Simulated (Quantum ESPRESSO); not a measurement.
# 2H-MoSSe, 1 layer: a series in the field along the normal, part 3 of 4

Wanted: a table for 2H-MoSSe, 1 layer against the field along the normal, and what can be fitted to it.

Quantum ESPRESSO 7.5; plane-wave DFT, PBE, GBRV ultrasoft pseudopotentials.

So far. Step 2 (Relaxing cell and ions of the reference):  The last row is no step: it is a fresh SCF in the final cell with a new plane-wave basis, +0 meV from the row before.

### 5. Band structure, 0 V/Å

Bands along a path place the edges.

The input, m0.bands.in:

```
&control
  prefix = 'm0.bands'
  outdir = './out'
  pseudo_dir = './pseudo'
  calculation = 'bands'
  tefield = .true.
  dipfield = .true.
/
&system
  ibrav = 0
  nat = 3
  ntyp = 3
  ecutwfc = 40
  ecutrho = 200
  occupations = 'smearing'
  smearing = 'fd'
  degauss = 0.002
  edir = 3
  emaxpos = 0.97
  eopreg = 0.04
  eamp = 0.0
  nbnd = 19
/
&electrons
  conv_thr = 1e-07
  mixing_beta = 0.4
  electron_maxstep = 120
  mixing_mode = 'local-TF'
/
ATOMIC_SPECIES
  Se  78.9710  se_pbe_v1.uspp.F.UPF
  Mo  95.9500  mo_pbe_v1.uspp.F.UPF
  S   32.0600  s_pbe_v1.4.uspp.F.UPF
CELL_PARAMETERS angstrom
  3.21824305600000 0.00000000000000 0.00000000000000
  -1.60912152800000 2.78708024200000 0.00000000000000
  0.00000000000000 0.00000000000000 20.39307137800000
ATOMIC_POSITIONS crystal
  Se  0.333333333300 0.666666666700 0.420951816100
  Mo  0.000000000000 0.000000000000 0.504718729100
  S   0.333333333300 0.666666666700 0.579816111300
K_POINTS crystal_b
4
  0.0000000000 0.0000000000 0.0000000000 10
  0.5000000000 0.0000000000 0.0000000000 10
  0.3333333333 0.3333333333 0.0000000000 10
  0.0000000000 0.0000000000 0.0000000000 1
```

The run is started by

```console
$ cp -r out/m0.scf.save out/m0.bands.save
$ cp out/m0.scf.xml out/m0.bands.xml
$ OMP_NUM_THREADS=1 mpirun -n 4 pw.x -nk 4 -in m0.bands.in > m0.bands.out
```

The program printed:

```text
[banner, memory and clock lines left out]
Program PWSCF v.7.5 starts

          URL

     Presently no symmetry can be used with electric field

     Atomic positions and unit cell read from directory:
     ./out/m0.bands.save/

     G-vector sticks info

     bravais-lattice index     =            0
     lattice parameter (alat)  =       6.0816  a.u.
     unit-cell volume          =    1234.3762 (a.u.)^3
     number of atoms/cell      =            3
     number of atomic types    =            3
     number of electrons       =        26.00
     number of Kohn-Sham states=           19
     kinetic-energy cutoff     =      40.0000  Ry
     charge density cutoff     =     200.0000  Ry
     Exchange-correlation=  SLA  PW   PBX  PBC
                           (   1   4   3   4   0   0   0)

     celldm(1)=   6.081598  celldm(2)=   0.000000  celldm(3)=   0.000000
     celldm(4)=   0.000000  celldm(5)=   0.000000  celldm(6)=   0.000000

     crystal axes: (cart. coord. in units of alat)
               a(1) = (   1.000000   0.000000   0.000000 )
               a(2) = (  -0.500000   0.866025   0.000000 )
               a(3) = (   0.000000   0.000000   6.336710 )

     reciprocal axes: (cart. coord. in units 2 pi/alat)
               b(1) = (  1.000000  0.577350 -0.000000 )
               b(2) = (  0.000000  1.154701  0.000000 )
               b(3) = (  0.000000 -0.000000  0.157811 )

     PseudoPot. # 1 for Se read from file:
     ./pseudo/se_pbe_v1.uspp.F.UPF
     Pseudo is Ultrasoft + core correction, Zval =  6.0
     Generated by new atomic code, or converted to UPF format
     Using radial grid of  877 points,  6 beta functions with:
                l(1) =   0
                l(2) =   0
                l(3) =   1
                l(4) =   1
                l(5) =   2
                l(6) =   2
     Q(r) pseudized with  8 coefficients,  rinner =    1.300   1.300   1.300
                                                       1.300   1.300

     PseudoPot. # 2 for Mo read from file:
     ./pseudo/mo_pbe_v1.uspp.F.UPF
     Pseudo is Ultrasoft + core correction, Zval = 14.0
     Generated by new atomic code, or converted to UPF format
     Using radial grid of  889 points,  6 beta functions with:
                l(1) =   0
                l(2) =   0
                l(3) =   1
                l(4) =   1
                l(5) =   2
                l(6) =   2
     Q(r) pseudized with  6 coefficients,  rinner =    1.000   1.000   1.000
                                                       1.000   1.000

     PseudoPot. # 3 for S  read from file:
     ./pseudo/s_pbe_v1.4.uspp.F.UPF
     Pseudo is Ultrasoft + core correction, Zval =  6.0
     Generated by new atomic code, or converted to UPF format
     Using radial grid of  907 points,  6 beta functions with:
                l(1) =   0
                l(2) =   0
                l(3) =   1
                l(4) =   1
                l(5) =   2
                l(6) =   2
     Q(r) pseudized with  8 coefficients,  rinner =    1.300   1.300   1.300
                                                       1.300   1.300

     atomic species   valence    mass     pseudopotential
     Se                6.00    78.97100     Se( 1.00)
     Mo               14.00    95.95000     Mo( 1.00)
     S                 6.00    32.06000     S ( 1.00)

     No symmetry found

   Cartesian axes

     site n.     atom                  positions (alat units)
         1        Se     tau(   1) = (  -0.0000000   0.5773503   2.6674494  )
         2        Mo     tau(   2) = (   0.0000000   0.0000000   3.1982560  )
         3        S      tau(   3) = (  -0.0000000   0.5773503   3.6741263  )

     number of k points=    31  Fermi-Dirac smearing, width (Ry)=  0.0020
                       cart. coord. in units 2pi/alat
        k(    1) = (   0.0000000   0.0000000   0.0000000), wk =   0.0645161
        k(    2) = (   0.0500000   0.0288675   0.0000000), wk =   0.0645161
        k(    3) = (   0.1000000   0.0577350   0.0000000), wk =   0.0645161
        k(    4) = (   0.1500000   0.0866025   0.0000000), wk =   0.0645161
        k(    5) = (   0.2000000   0.1154701   0.0000000), wk =   0.0645161
        k(    6) = (   0.2500000   0.1443376   0.0000000), wk =   0.0645161
        k(    7) = (   0.3000000   0.1732051   0.0000000), wk =   0.0645161
        k(    8) = (   0.3500000   0.2020726   0.0000000), wk =   0.0645161
        k(    9) = (   0.4000000   0.2309401   0.0000000), wk =   0.0645161
        k(   10) = (   0.4500000   0.2598076   0.0000000), wk =   0.0645161
        k(   11) = (   0.5000000   0.2886751   0.0000000), wk =   0.0645161
        k(   12) = (   0.4833333   0.3175426   0.0000000), wk =   0.0645161
        k(   13) = (   0.4666667   0.3464102   0.0000000), wk =   0.0645161
        k(   14) = (   0.4500000   0.3752777   0.0000000), wk =   0.0645161
        k(   15) = (   0.4333333   0.4041452   0.0000000), wk =   0.0645161
        k(   16) = (   0.4166667   0.4330127   0.0000000), wk =   0.0645161
        k(   17) = (   0.4000000   0.4618802   0.0000000), wk =   0.0645161
        k(   18) = (   0.3833333   0.4907477   0.0000000), wk =   0.0645161
        k(   19) = (   0.3666667   0.5196152   0.0000000), wk =   0.0645161
        k(   20) = (   0.3500000   0.5484828   0.0000000), wk =   0.0645161
        k(   21) = (   0.3333333   0.5773503   0.0000000), wk =   0.0645161
        k(   22) = (   0.3000000   0.5196152   0.0000000), wk =   0.0645161
        k(   23) = (   0.2666667   0.4618802   0.0000000), wk =   0.0645161
        k(   24) = (   0.2333333   0.4041452   0.0000000), wk =   0.0645161
        k(   25) = (   0.2000000   0.3464102   0.0000000), wk =   0.0645161
        k(   26) = (   0.1666667   0.2886751   0.0000000), wk =   0.0645161
        k(   27) = (   0.1333333   0.2309401   0.0000000), wk =   0.0645161
        k(   28) = (   0.1000000   0.1732051   0.0000000), wk =   0.0645161
        k(   29) = (   0.0666667   0.1154701   0.0000000), wk =   0.0645161
        k(   30) = (   0.0333333   0.0577350   0.0000000), wk =   0.0645161
        k(   31) = (   0.0000000   0.0000000   0.0000000), wk =   0.0645161

     Dense  grid:    59063 G-vectors     FFT dimensions: (  27,  27, 180)

     Smooth grid:    42215 G-vectors     FFT dimensions: (  25,  25, 160)

     The potential is recalculated from file :
     ./out/m0.bands.save/charge-density

     negative rho (up, down):  2.804E-03 0.000E+00

     Adding external electric field

     Computed dipole along edir(3) :
        Dipole               -0.0715 Ry au,         -0.1816 Debye
        Dipole field         -0.0007 Ry au,

        Potential amp.        0.0538 Ry
        Total length         36.9958 bohr

     Starting wfcs are   21 randomized atomic wfcs

     Band Structure Calculation
     Davidson diagonalization with overlap

     ethr =  3.85E-10,  avg # of iterations = 64.2

     End of band structure calculation

          k = 0.0000 0.0000 0.0000 (  5237 PWs)   bands (ev):

   -61.4870 -35.6442 -35.4266 -35.4266 -14.9641 -13.6534  -6.2111  -3.0965
    -3.0965  -2.6545  -1.8135  -1.8135  -0.7437   2.2198   2.2198   2.5589
     2.5589   3.7480   4.4582

          k = 0.0500 0.0289 0.0000 (  5241 PWs)   bands (ev):

   -61.4862 -35.6425 -35.4349 -35.4285 -14.9274 -13.6352  -6.1674  -3.2080
    -3.0665  -2.7219  -1.8665  -1.7824  -0.7506   2.1473   2.2667   2.3844
     2.5212   3.8096   4.5102

          k = 0.1000 0.0577 0.0000 (  5241 PWs)   bands (ev):

   -61.4839 -35.6377 -35.4589 -35.4340 -14.8191 -13.5813  -6.0416  -3.4811
    -2.9860  -2.9250  -2.0021  -1.7420  -0.7884   1.9447   2.0559   2.2841
     2.5264   3.9702   4.6598

          k = 0.1500 0.0866 0.0000 (  5255 PWs)   bands (ev):

   -61.4803 -35.6302 -35.4962 -35.4425 -14.6445 -13.4950  -5.8526  -3.8279
    -3.2387  -2.8953  -2.1500  -1.7776  -0.8977   1.5824   1.9517   2.1191
     2.7173   4.2151   4.9020

          k = 0.2000 0.1155 0.0000 (  5251 PWs)   bands (ev):

   -61.4758 -35.6207 -35.5427 -35.4532 -14.4132 -13.3816  -5.6438  -4.1838
    -3.6276  -2.8947  -2.1853  -1.9160  -1.1000   1.3344   1.9141   2.0167
     2.9456   4.5443   5.2342

          k = 0.2500 0.1443 0.0000 (  5263 PWs)   bands (ev):

   -61.4708 -35.6102 -35.5939 -35.4651 -14.1391 -13.2489  -5.5121  -4.4708
    -4.0561  -3.0315  -2.1112  -2.0513  -1.3483   1.2624   1.7269   2.2141
     3.1551   4.9544   5.6508

          k = 0.3000 0.1732 0.0000 (  5263 PWs)   bands (ev):

   -61.4658 -35.6448 -35.5995 -35.4769 -13.8419 -13.1076  -5.5958  -4.6490
    -4.4255  -3.2160  -2.2969  -1.8441  -1.5417   1.3307   1.5878   2.4775
     3.3239   5.4323   6.1389

          k = 0.3500 0.2021 0.0000 (  5274 PWs)   bands (ev):

   -61.4613 -35.6902 -35.5900 -35.4876 -13.5486 -12.9710  -5.8610  -4.9648
    -4.5086  -3.3867  -2.4371  -1.6412  -1.5931   1.4831   1.5114   2.7366
     3.4463   5.9295   6.6213

          k = 0.4000 0.2309 0.0000 (  5284 PWs)   bands (ev):

   -61.4577 -35.7261 -35.5824 -35.4960 -13.2946 -12.8545  -6.1566  -5.2638
    -4.5360  -3.5190  -2.5300  -1.5014  -1.4828   1.4921   1.6707   2.9339
     3.5254   5.8836   6.5567

          k = 0.4500 0.2598 0.0000 (  5298 PWs)   bands (ev):

   -61.4554 -35.7490 -35.5775 -35.5014 -13.1201 -12.7741  -6.3788  -5.4539
    -4.5747  -3.6018  -2.5829  -1.3862  -1.3650   1.5036   1.8406   3.0397
     3.5687   5.4006   6.9140

          k = 0.5000 0.2887 0.0000 (  5300 PWs)   bands (ev):

   -61.4546 -35.7569 -35.5758 -35.5032 -13.0579 -12.7449  -6.4610  -5.5186
    -4.5928  -3.6299  -2.6000  -1.3542  -1.3024   1.5125   1.9145   3.0674
     3.5822   5.2090   7.0290

          k = 0.4833 0.3175 0.0000 (  5292 PWs)   bands (ev):

   -61.4545 -35.7557 -35.5757 -35.5055 -13.0523 -12.7412  -6.4452  -5.5235
    -4.5882  -3.6414  -2.5953  -1.5559  -1.1643   1.5150   1.9246   3.0887
     3.5189   5.2325   7.1269

          k = 0.4667 0.3464 0.0000 (  5282 PWs)   bands (ev):

   -61.4543 -35.7524 -35.5751 -35.5123 -13.0358 -12.7304  -6.3982  -5.5388
    -4.5746  -3.6710  -2.5849  -1.8435  -1.0575   1.5161   1.9575   3.1447
     3.3613   5.2945   7.3675

          k = 0.4500 0.3753 0.0000 (  5282 PWs)   bands (ev):

   -61.4539 -35.7469 -35.5743 -35.5232 -13.0096 -12.7132  -6.3212  -5.5661
    -4.5534  -3.7066  -2.5773  -2.1830  -0.9892   1.5014   2.0179   3.0946
     3.2966   5.3806   7.5653

          k = 0.4333 0.4041 0.0000 (  5280 PWs)   bands (ev):

   -61.4533 -35.7393 -35.5732 -35.5376 -12.9753 -12.6909  -6.2163  -5.6059
    -4.5267  -3.7348  -2.6070  -2.5311  -0.9423   1.4601   2.1051   2.8810
     3.4183   5.4819   7.7431

          k = 0.4167 0.4330 0.0000 (  5310 PWs)   bands (ev):

   -61.4528 -35.7299 -35.5719 -35.5549 -12.9355 -12.6652  -6.0878  -5.6554
    -4.4978  -3.7460  -2.9607  -2.5875  -0.9015   1.3911   2.2079   2.6800
     3.5703   5.5956   7.8792

          k = 0.4000 0.4619 0.0000 (  5312 PWs)   bands (ev):

   -61.4521 -35.7189 -35.5741 -35.5706 -12.8933 -12.6382  -5.9483  -5.7009
    -4.4732  -3.7367  -3.3459  -2.6251  -0.8558   1.3005   2.2934   2.5399
     3.7269   5.7217   7.7863

          k = 0.3833 0.4907 0.0000 (  5308 PWs)   bands (ev):

   -61.4515 -35.7065 -35.5941 -35.5693 -12.8526 -12.6122  -5.8642  -5.6734
    -4.4663  -3.7334  -3.6732  -2.6782  -0.8007   1.1990   2.2774   2.5419
     3.8700   5.8622   7.4016

          k = 0.3667 0.5196 0.0000 (  5318 PWs)   bands (ev):

   -61.4510 -35.6935 -35.6135 -35.5683 -12.8177 -12.5902  -5.8850  -5.5233
    -4.5109  -3.9761  -3.6597  -2.7397  -0.7404   1.1017   2.2103   2.6244
     3.9833   6.0189   7.0133

          k = 0.3500 0.5485 0.0000 (  5314 PWs)   bands (ev):

   -61.4507 -35.6815 -35.6299 -35.5676 -12.7934 -12.5749  -5.9173  -5.3576
    -4.6358  -4.1047  -3.6212  -2.7934  -0.6889   1.0280   2.1662   2.6950
     4.0548   6.1901   6.6839

          k = 0.3333 0.5774 0.0000 (  5340 PWs)   bands (ev):

   -61.4506 -35.6755 -35.6374 -35.5673 -12.7843 -12.5692  -5.9307  -5.2732
    -4.7232  -4.1310  -3.6039  -2.8165  -0.6671   0.9995   2.1526   2.7228
     4.0786   6.3181   6.4987

          k = 0.3000 0.5196 0.0000 (  5308 PWs)   bands (ev):

   -61.4512 -35.6892 -35.6163 -35.5686 -12.8287 -12.5956  -5.8655  -5.4866
    -4.4481  -4.0743  -3.6775  -2.7118  -0.7654   1.1112   2.1824   2.6002
     3.9989   6.1827   6.8768

          k = 0.2667 0.4619 0.0000 (  5302 PWs)   bands (ev):

   -61.4531 -35.6981 -35.5829 -35.5727 -12.9761 -12.6769  -5.7180  -5.6009
    -4.2321  -3.8416  -3.7499  -2.4656  -0.9859   1.3087   2.1286   2.3749
     3.8335   6.3483   7.2935

          k = 0.2333 0.4041 0.0000 (  5288 PWs)   bands (ev):

   -61.4565 -35.6893 -35.5798 -35.5494 -13.2266 -12.8045  -5.6939  -5.2521
    -4.2688  -3.9015  -3.2742  -2.1913  -1.1807   1.3071   1.9063   2.2877
     3.6913   6.5593   7.0424

          k = 0.2000 0.3464 0.0000 (  5252 PWs)   bands (ev):

   -61.4612 -35.6621 -35.5897 -35.5181 -13.5506 -12.9627  -5.5549  -4.7527
    -4.3938  -3.8829  -2.7919  -1.9695  -1.2745   1.1158   1.7825   2.1576
     3.5842   5.9945   6.6925

          k = 0.1667 0.2887 0.0000 (  5254 PWs)   bands (ev):

   -61.4668 -35.6196 -35.6015 -35.4906 -13.9043 -13.1335  -5.4208  -4.5040
    -4.1659  -3.7301  -2.4315  -1.8367  -1.2626   1.0529   1.7032   2.0018
     3.4307   5.3539   6.0423

          k = 0.1333 0.2309 0.0000 (  5242 PWs)   bands (ev):

   -61.4727 -35.6141 -35.5677 -35.4676 -14.2461 -13.2994  -5.5057  -4.3377
    -3.7116  -3.3479  -2.3547  -1.7092  -1.1411   1.1754   1.7562   1.8849
     3.1847   4.8033   5.4891

          k = 0.1000 0.1732 0.0000 (  5264 PWs)   bands (ev):

   -61.4783 -35.6259 -35.5146 -35.4497 -14.5432 -13.4450  -5.7479  -3.9779
    -3.3554  -2.9570  -2.3651  -1.6447  -0.9503   1.4375   1.8512   1.9903
     2.8757   4.3626   5.0472

          k = 0.0667 0.1155 0.0000 (  5240 PWs)   bands (ev):

   -61.4829 -35.6356 -35.4687 -35.4368 -14.7717 -13.5578  -5.9880  -3.5787
    -3.0297  -2.9330  -2.1154  -1.6858  -0.8086   1.8421   1.9703   2.2403
     2.5847   4.0380   4.7253

          k = 0.0333 0.0577 0.0000 (  5237 PWs)   bands (ev):

   -61.4859 -35.6420 -35.4376 -35.4292 -14.9152 -13.6291  -6.1530  -3.2418
    -3.0575  -2.7440  -1.8885  -1.7695  -0.7535   2.1251   2.2739   2.3401
     2.5100   3.8288   4.5272

          k = 0.0000 0.0000 0.0000 (  5237 PWs)   bands (ev):

   -61.4870 -35.6442 -35.4266 -35.4266 -14.9641 -13.6534  -6.2111  -3.0965
    -3.0965  -2.6545  -1.8135  -1.8135  -0.7437   2.2198   2.2198   2.5589
     2.5589   3.7480   4.4582

     XML data file, pseudopotentials, collected wavefunctions

                                        0.00s GPU  (     603 calls)
```

The job ended after 19 s (4 MPI ranks of Arm Neoverse V1, shared host; peak memory 0.3 GiB).

Numbers from this step:

* valence top, on the run's zero: -0.6671 eV
* conduction bottom, on the run's zero: 0.9995 eV

Band numbers count within the set of bands kept for display. The electronic bands at the labelled points (eV, zero at the highest filled level of the SCF mesh; v1 is the highest filled band, c1 the lowest empty one):

```csv
point,v4,v3,v2,v1,c1,c2,c3,c4
Γ,-1.99,-1.15,-1.15,-0.08,2.89,2.89,3.23,3.23
M,-2.96,-1.93,-0.69,-0.64,2.18,2.58,3.73,4.25
K,-3.46,-2.94,-2.15,0.00,1.67,2.82,3.39,4.75
Γ,-1.99,-1.15,-1.15,-0.08,2.89,2.89,3.23,3.23
```

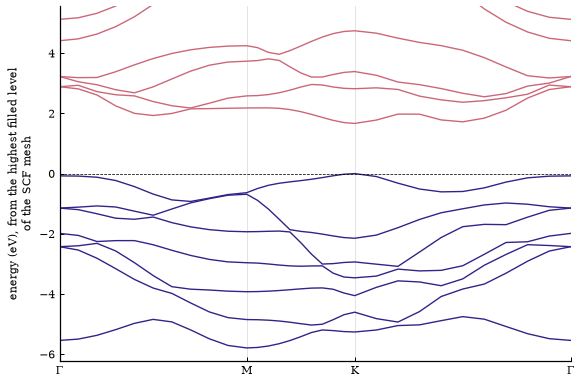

Electronic bands along the path; lines of filled and empty bands in two colours.

Along this path the valence top lies at K and the conduction bottom at K.

### 6. Ground state, 0.05 V/Å

The input, m1.scf.in:

```
&control
  prefix = 'm1.scf'
  outdir = './out'
  pseudo_dir = './pseudo'
  calculation = 'scf'
  tprnfor = .true.
  tefield = .true.
  dipfield = .true.
/
&system
  ibrav = 0
  nat = 3
  ntyp = 3
  ecutwfc = 40
  ecutrho = 200
  occupations = 'smearing'
  smearing = 'fd'
  degauss = 0.002
  edir = 3
  emaxpos = 0.97
  eopreg = 0.04
  eamp = 0.00097235
  nbnd = 19
/
&electrons
  conv_thr = 1e-09
  mixing_beta = 0.4
  electron_maxstep = 120
  mixing_mode = 'plain'
  startingpot = 'file'
/
ATOMIC_SPECIES
  Se  78.9710  se_pbe_v1.uspp.F.UPF
  Mo  95.9500  mo_pbe_v1.uspp.F.UPF
  S   32.0600  s_pbe_v1.4.uspp.F.UPF
CELL_PARAMETERS angstrom
  3.21824305600000 0.00000000000000 0.00000000000000
  -1.60912152800000 2.78708024200000 0.00000000000000
  0.00000000000000 0.00000000000000 20.39307137800000
ATOMIC_POSITIONS crystal
  Se  0.333333333300 0.666666666700 0.420951816100
  Mo  0.000000000000 0.000000000000 0.504718729100
  S   0.333333333300 0.666666666700 0.579816111300
K_POINTS automatic
  12 12 1 0 0 0
```

The run is started by

```console
$ cp -r out/m0.scf.save out/m1.scf.save
$ OMP_NUM_THREADS=1 mpirun -n 4 pw.x -nk 4 -in m1.scf.in > m1.scf.out
```

The program printed:

```text
[banner, memory and clock lines left out]
Program PWSCF v.7.5 starts
[...]
number of electrons       =        26.00
     number of Kohn-Sham states=           19
     kinetic-energy cutoff     =      40.0000  Ry
     charge density cutoff     =     200.0000  Ry
[...]
number of k points=    74  Fermi-Dirac smearing, width (Ry)=  0.0020
[...]
Dense  grid:    59063 G-vectors     FFT dimensions: (  27,  27, 180)
[...]
The initial density is read from file :
[...]
negative rho (up, down):  2.804E-03 0.000E+00
[...]
Starting wfcs are   21 randomized atomic wfcs
[...]
negative rho (up, down):  2.802E-03 0.000E+00
[...]
estimated scf accuracy    <       0.00243054 Ry
[...]
negative rho (up, down):  2.804E-03 0.000E+00
[...]
estimated scf accuracy    <       0.03254258 Ry
[...]
negative rho (up, down):  2.803E-03 0.000E+00
[...]
estimated scf accuracy    <       0.00001799 Ry
[...]
negative rho (up, down):  2.804E-03 0.000E+00
[...]
estimated scf accuracy    <       0.00000404 Ry
[...]
negative rho (up, down):  2.804E-03 0.000E+00
[...]
estimated scf accuracy    <       0.00000050 Ry
[...]
negative rho (up, down):  2.804E-03 0.000E+00
[...]
estimated scf accuracy    <       0.00000008 Ry
[...]
negative rho (up, down):  2.804E-03 0.000E+00
[...]
estimated scf accuracy    <          1.6E-09 Ry
[...]
negative rho (up, down):  2.804E-03 0.000E+00
[...]
Computed dipole along edir(3) :
        Dipole               -0.0464 Ry au,         -0.1179 Debye
        Dipole field         -0.0005 Ry au,
        E field amplitude [Ha a.u.]:  9.7235E-04
        Potential amp.        0.1069 Ry
        Total length         36.9958 bohr
[...]
the Fermi energy is    -0.0579 ev
!    total energy              =    -207.21032168 Ry
     estimated scf accuracy    <          2.5E-10 Ry
     smearing contrib. (-TS)   =      -0.00000000 Ry
     internal energy E=F+TS    =    -207.21032168 Ry
[...]
one-electron contribution =   -1107.99439206 Ry
     hartree contribution      =     554.78336264 Ry
     xc contribution           =     -57.57626245 Ry
     ewald contribution        =     403.57685813 Ry
     electric field correction =       0.00011206 Ry
     convergence has been achieved in   8 iterations
     negative rho (up, down):  2.804E-03 0.000E+00
[...]
Total force =     0.006666     Total SCF correction =     0.000074
[...]
```

Wall time 43 s (4 MPI ranks); peak memory 0.48 GiB; 2.8 min of CPU time.

This step gave:

| Property | Result |
| --- | --- |
| free energy | -2819.2400 eV |
| Fermi energy | -0.0579 eV |
| dipole along the normal | -0.02455 e·Å |
| valence top, on the run's zero | -0.6625 eV |
| conduction bottom, on the run's zero | 1.004 eV |

(Continued in part 4 of 4.)

[Logs are printed without paths, hosts, clocks, repeated set-up lines and the standing remarks that a program may print on its own settings, such as how far it seeks lower states.]

[Hosts, paths, dates, database ids (printed as entryN), source tags and the programs' standing remarks are cut or masked in the printed files.]

[Maps of the electrostatic potential energy from the unnamed code leave out the sawtooth potential of an applied field or a dipole correction, so their vacuum need not be flat; planar profiles and work functions include it.]
